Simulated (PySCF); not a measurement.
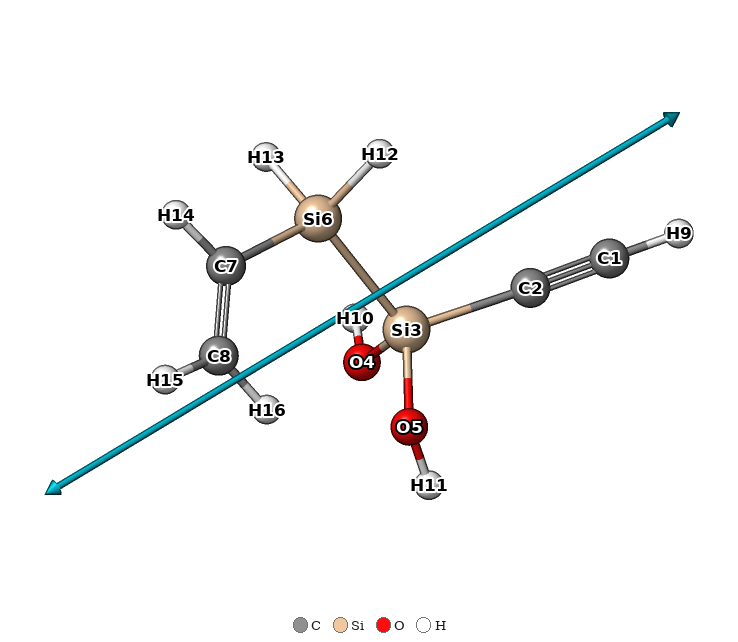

The double arrow shows the direction of the transition dipole to excited singlet state 6 (its length means nothing). The computed structure is the end point of a GFN2-xTB optimisation. No frequency run is at hand to confirm it as a minimum. Properties computed with TDDFT PBE0/def2-SVPD, vertical, gas phase, core orbitals frozen in the response (PySCF 2.14.0).

Question: How is the transition polarised?

Answer: Close to the long direction C1···C8.

Question: Where does the transition lie, and how strong is it?

Answer: 6.47 eV (192 nm), oscillator strength 0.036, of mixed character, with the largest part HOMO → LUMO+1 (weight 0.40); transition dipole 1.22 D.

The geometry is semi-empirical. Around Si such bond lengths and angles can be off by a tenth of an ångström or more and by several degrees, and values that hang on the shape move with them.

Run time: the TDDFT PBE0/def2-SVPD run behind this (16 atoms in its input) took 81 s (wall time) on one thread of Intel Xeon at 2.7 GHz, with a peak memory of 0.98 GiB. The host was shared with other jobs, which can slow a run.
